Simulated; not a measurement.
C2H6AlB (SMILES B[C](=C)[AlH2])

The calculation's input:

```
crystal:
  periodic: [false, false, false]
  atoms:
    - { symbol: B, position_ang: [-1.3583, 0.2499, -0.7448] }
    - { symbol: C, position_ang: [-0.0286, -0.1603, -0.1691] }
    - { symbol: C, position_ang: [0.612, -1.1855, -0.7102] }
    - { symbol: Al, position_ang: [0.7854, 0.841, 1.3746] }
    - { symbol: H, position_ang: [-1.8773, -0.278, -1.6983] }
    - { symbol: H, position_ang: [-1.9895, 1.2222, -0.2826] }
    - { symbol: H, position_ang: [0.2778, -1.7358, -1.5421] }
    - { symbol: H, position_ang: [1.6396, -1.4796, -0.2924] }
    - { symbol: H, position_ang: [2.1195, 0.4155, 2.0461] }
    - { symbol: H, position_ang: [-0.0976, 2.0594, 2.0218] }
basis:
  gaussian: { orbitals: def2-SVP }
hamiltonian:
  xc: hf
relax:
  f_tol: 0.02
  max_steps: 40
scf:
  lower_state_search: "off"
output:
  orbitals: {}
```

Command:

```sh
dft run input.yaml --threads 1 --pin off --max-ram 2048MiB --backend cpu --events-out ev --progress --plain --runs-dir out
```

The fields are those of the run's last geometry, not of the input's.

Computed with RHF/def2-SVP.

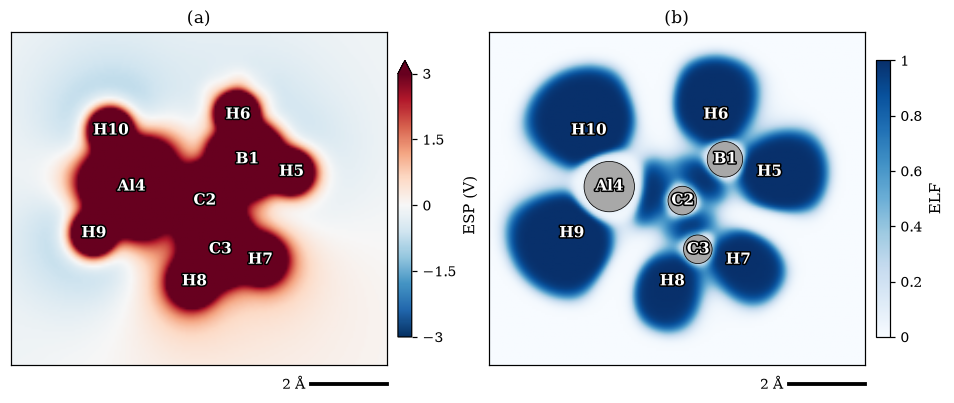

Figure 1. (a) molecular electrostatic potential; (b) electron localisation function on the molecular plane. Grey discs cover the atomic cores in the ELF map.

Read the bonding off the picture.

- Atoms in the plane: B, C, Al and H.
- C–C (1.35 Å): the ELF peaks at about 0.95 between the atoms, as expected for localised, covalent bonding.
- C–B (1.56 Å): the ELF peaks at about 1 between the atoms (a shared electron pair).
- C–Al (1.96 Å): the ELF peaks at about 1 between the atoms; a shared but strongly polarised pair.
- C–H (1.09 Å): the ELF climbs to about 1 towards the hydrogen, as it does in any bond to H; a covalent bond by its length.
- B–H (1.20 Å): the ELF climbs to about 1 towards the hydrogen; a covalent bond by its length.
- In this plane, outside the dense part of the molecule, the potential is most negative (−0.7 V) near H10.

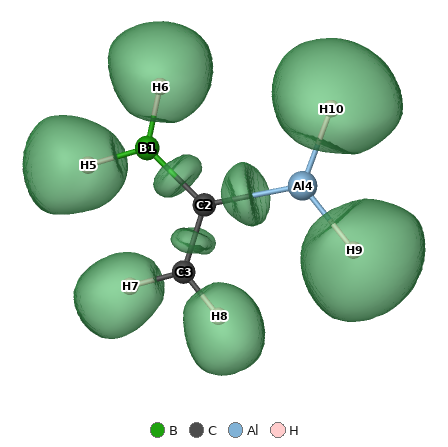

Figure 2. Isosurface of the ELF at 0.85 (green), seen at a tilt. Core shells and regions of very low density are left out.

Identify the bonds, lone pairs and shells in this picture.

The surface consists of one region between bonded Al–C atoms (shared pairs), one region between bonded B–C atoms (shared pairs), one region between bonded C–C atoms (shared pairs) and six regions around hydrogen nuclei.

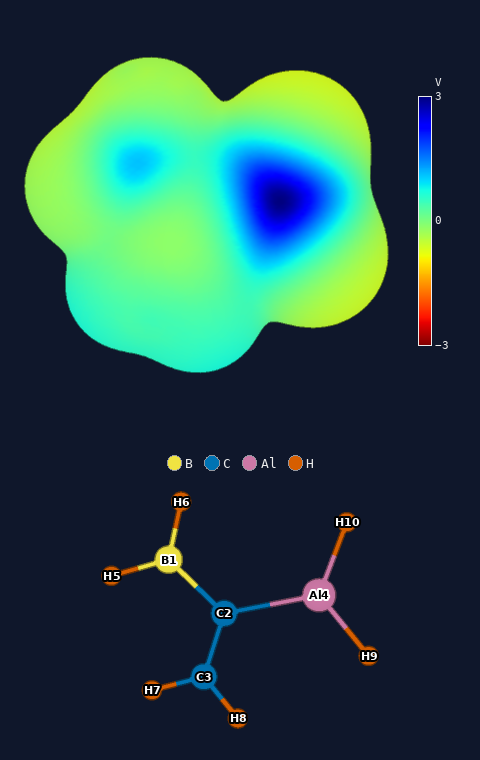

Figure 3. The molecular electrostatic potential painted on the density surface at 0.001 e/bohr³, seen across its widest extent; the colour scale runs from red (negative) to blue (positive). The bare structure is drawn below in the same view.

Which sites attract a positive test charge, and which a negative one?

A positive charge is drawn to the negative regions and a negative charge to the positive ones. The most negative region (about −0.7 V) lies over H10, the most positive (about +2.8 V) over Al4.

The run behind this (10 atoms in its input) took 13 s of wall time on one thread of Arm Neoverse V1, with a peak memory of 0.15 GiB. The host was shared, so the time is rough. The program was a development build.
